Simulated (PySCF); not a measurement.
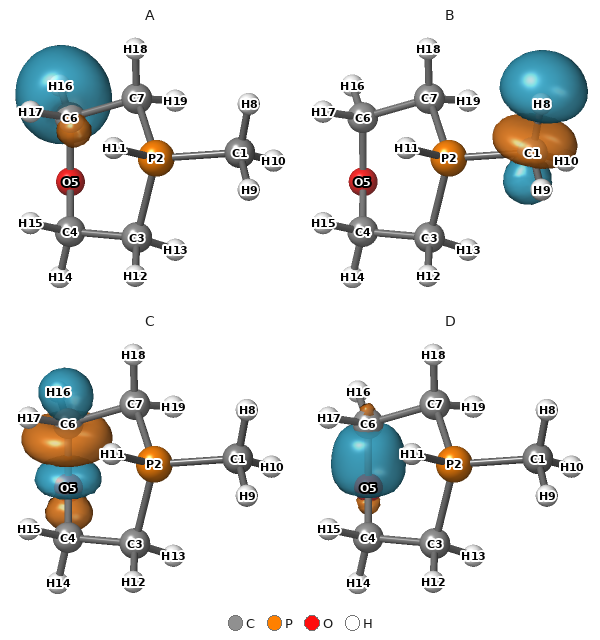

Figure 1: C5H12OP, charge +1, SMILES `C[PH+]1CCOCC1`. Intrinsic bond orbitals (IBO), occupied and valence-virtual; each surface holds about 80 % of the orbital's density. Energies are diagonal elements of the Fock matrix.

Method: PBE/def2-SVP; geometry: GFN2-xTB; program: PySCF. No frequency check shows the geometry to be a minimum. GFN2-xTB bond lengths at metals and heavier atoms can be off by up to 0.1 Å and shapes distorted, which carries into these values.

Input

```python
import numpy as np
from pyscf import gto, scf, dft, lo
from pyscf.data.elements import chemcore

def solve(mol, dm0=None, hcore=None):
    mf = (dft.UKS if mol.spin else dft.RKS)(mol, xc='pbe')
    mf.grids.level = 3
    mf = mf.density_fit(auxbasis='def2-universal-jkfit')
    mf.conv_tol, mf.max_cycle = 1e-8, 80
    if hcore is not None:
        mf.get_hcore = lambda *args: hcore
    mf.kernel(dm0)
    if not mf.converged:
        mf = mf.newton().run(mf.mo_coeff, mf.mo_occ, max_cycle=30)
    assert mf.converged, 'SCF not converged'
    return mf

mol = gto.M(atom='''
C     -2.64480    -0.00001     0.28437
P     -0.95592    -0.00003    -0.34331
C      0.00461    -1.44036     0.18970
C      1.48775    -1.18030    -0.15164
O      1.96586    -0.00012     0.43403
C      1.48767     1.18048    -0.15161
C      0.00451     1.44043     0.18974
H     -3.17183     0.88859    -0.06357
H     -3.17177    -0.88875    -0.06360
H     -2.62447    -0.00035     1.37554
H     -0.98256    -0.00007    -1.72485
H     -0.35573    -2.35136    -0.29274
H     -0.10973    -1.54422     1.27368
H      2.10314    -1.98408     0.25777
H      1.62465    -1.15459    -1.24353
H      2.10300     1.98430     0.25783
H      1.62456     1.15481    -1.24349
H     -0.35589     2.35142    -0.29268
H     -0.10984     1.54424     1.27373
''', basis='def2-svp', charge=1, spin=0, verbose=4)
mf = solve(mol)
occ_all = mf.mo_coeff[:, mf.mo_occ > 0]
occ = occ_all[:, chemcore(mol):]
loc = lo.ibo.ibo(mol, occ, iaos=lo.iao.iao(mol, occ_all))
fock, s = mf.get_fock(), mf.get_ovlp()
ortho = lo.orth_ao(mol, 'meta_lowdin')
ortho = lo.vec_lowdin(lo.iao.iao(mol, occ_all), s)
labels = lo.iao.reference_mol(mol).ao_labels(fmt=None)
vir = lo.vvo.livvo(mol, occ_all, mf.mo_coeff[:, mf.mo_occ == 0])
both = np.hstack([loc, vir])
p = (ortho.T @ s @ both) ** 2
pop = np.array([p[[l[0] == a for l in labels]].sum(0) for a in range(mol.natm)])
spd = np.array([[p[[l[0] == a and l[2][-1] == k for l in labels]].sum(0) for k in 'spd'] for a in range(mol.natm)])
eps = np.einsum('pi,pq,qi->i', both, fock, both)
for i in np.argsort(eps):
    top = np.argsort(-pop[:, i])[:3]
    print('%3d %s %9.4f Eh ' % (i + 1, 'occ' if i < loc.shape[1] else 'vir', eps[i]), '  '.join('%s%d %.3f' % (mol.atom_symbol(a), a + 1, pop[a, i]) for a in top))
np.savez('result.npz', c=both, nocc=loc.shape[1], pop=pop, spd=spd, eps=eps, e=mf.e_tot)
```

Launched as:

```sh
OMP_NUM_THREADS=1 python input.py
```

The run took 97 s on 1 thread of Intel(R) Xeon(R) Processor @ 2.50GHz (Skylake/Cascade Lake), with other jobs on the host, peak memory 0.61 GiB.

Q: What does each orbital represent in a Lewis picture?

A: By panel:
- A: σ bond C6–H16 (C6 59 %, H16 40 %; −16.2 eV)
- B: σ* orbital H8–C1 (H8 60 %, C1 40 %; 2.8 eV)
- C: σ* orbital C6–O5 (C6 62 %, O5 37 %; 2.4 eV)
- D: σ bond O5–C6 (O5 62 %, C6 37 %; −22.3 eV)

Q: Which has the smallest and which the largest spatial spread?

A: Smallest: D (0.73 Å); largest: B (1.05 Å).

Q: How do all the valence pairs divide up?

A: 21 pairs: 19 σ bonds and 2 lone pairs.
